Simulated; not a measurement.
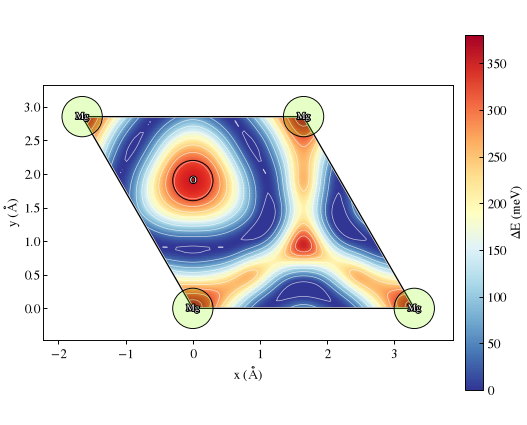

F on a two-dimensional sheet of MgO of the honeycomb type (2 atoms of substrate and one adsorbate in a 1 × 1 cell). F is moved over the surface cell; relaxed at each place: the height of the adsorbate's atoms; substrate rigid; the origin of the map has the adsorbate above Mg1. Places are given modulo a cell vector. The map is drawn in real space over the plane of the surface. Grid: 6 × 6 points; 10 points were computed and 26 follow by symmetry. All energies are given in meV relative to the lowest grid point. With one adsorbate in each 1 × 1 cell, its nearest image is 3.3 Å away, so neighbouring adsorbates interact. These are results of DFT PBE+D3(BJ), scalar-relativistic, plane waves, PAW, not measurements. Settings: cutoff 420 eV, k-mesh 9×9×1, gaussian smearing 0.05 eV, spin-polarised.

In the figure: a smooth colour map with a few white contour lines, labelled circles for the atoms of the top layer, the outline of one cell of the plane. Between grid points the surface is interpolated.

The lowest grid point is at (0/6, 2/6) of the cell vectors [nearest 1 Mg at 2.01 Å and 1 O at 2.01 Å]. The same energy is found at (0/6, 4/6) of the cell vectors [nearest 1 Mg at 2.01 Å and 1 O at 2.01 Å]; (2/6, 0/6) of the cell vectors [nearest 1 Mg at 2.01 Å and 1 O at 2.01 Å]; (2/6, 2/6) of the cell vectors [nearest 1 Mg at 2.01 Å and 1 O at 2.01 Å]. The highest grid point, the top site over a surface Mg atom, (0/6, 0/6) of the cell vectors, lies 381 meV above the lowest. At the lowest point the adsorbate has 1 Mg at 2.01 Å and 1 O at 2.01 Å as nearest neighbours, at the highest 1 Mg at 1.91 Å. Its relaxed height above the top atom is 1.69 Å at the lowest and 1.91 Å at the highest point.

F is replaced by CO; with it change spin treatment unpolarised (before polarised).

What will the new map look like?

The minimum (interpolated where it lies between grid points) moves from (0/6, 2/6) of the cell vectors [nearest 1 Mg at 2.01 Å and 1 O at 2.01 Å] to the top site over a surface Mg atom, (0/6, 0/6) of the cell vectors. The highest place moves from the top site over a surface Mg atom, (0/6, 0/6) of the cell vectors to the top site over a surface O atom, (2/6, 4/6) of the cell vectors. The span from the lowest to the highest grid point shrinks from 381 to 153 meV.

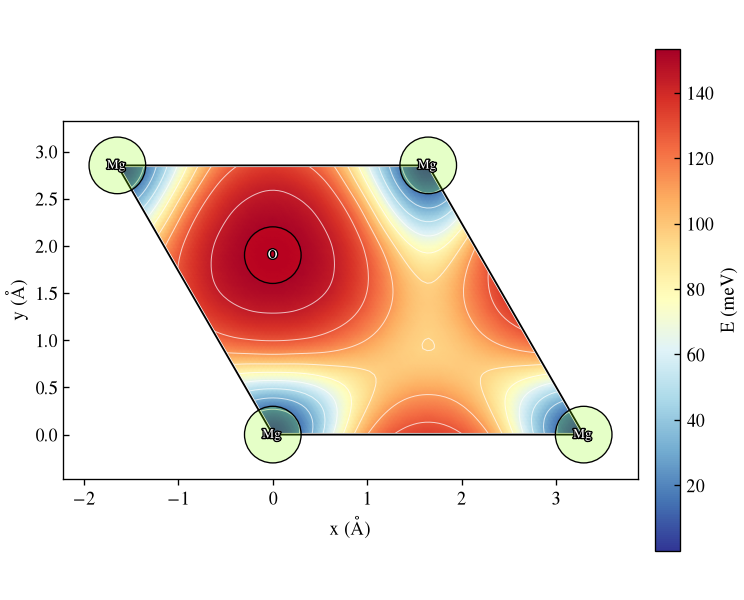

The map after the change, on a colour scale of its own. Drawn: a smooth colour map with a few white contour lines, labelled circles for the atoms of the top layer, the outline of one cell of the plane. Between grid points the surface is interpolated.

PAW datasets: the set soft_1.

Cost: of two timed runs behind this (inputs of 3 to 4 atoms), the shorter took 9.6 min of wall time and the longer 24 min, on one thread of Arm Neoverse N1 or Arm Neoverse V1. Launch command: `dft run input.yaml --threads 1 --pin off --max-ram 3072MiB --backend cpu --events-out ev --progress --plain --runs-dir out`. The hosts were shared, and the program was a development build.
